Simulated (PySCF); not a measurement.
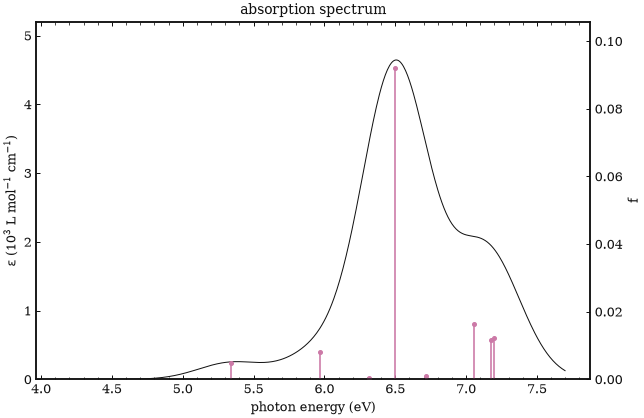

Vertical TDDFT excitations, ωB97X-D/def2-SVPD, PySCF, at a GFN2-xTB geometry (no frequency check), gas phase. The lowest 8 singlet states are shown; each is broadened by a Gaussian of 1/e half-width 0.33 eV. Sticks give oscillator strengths (right axis).

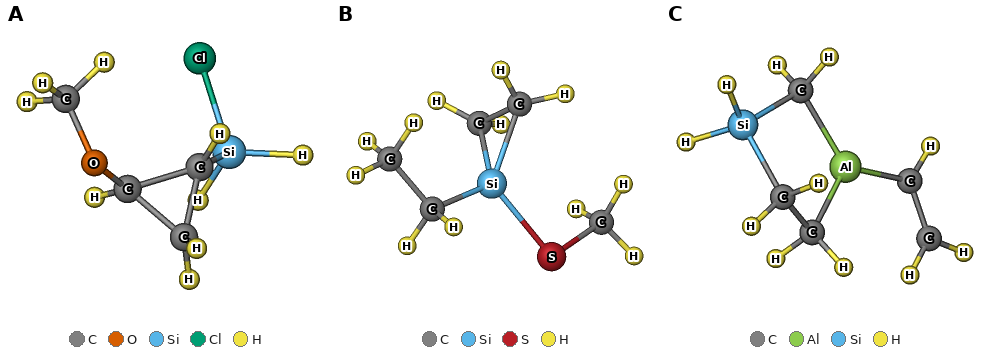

Question: Whose absorption spectrum is this? The candidates are drawn in the second picture.

Answer: Structure B, C₅H₁₂SSi, SMILES CC[Si]1(SC)CC1. Its lowest singlet lies at 5.34 eV (f = 0.005) and the brightest of those computed is S4 at 6.50 eV (191 nm), f = 0.092, mainly HOMO → LUMO+3 (81 %).

Caveats: the tight-binding geometry is rougher than a DFT one and adds to the error; one conformer of a flexible molecule; core orbitals are frozen in the response.

Run times: 3 timed runs behind this (TDDFT wB97X-D/def2-SVPD; inputs of 16 to 19 atoms) needed 97 s to 2.5 min of wall time each, on one thread of Arm Neoverse N1 or Intel Xeon at 2.5 GHz. The hosts were shared, so the times are rough.
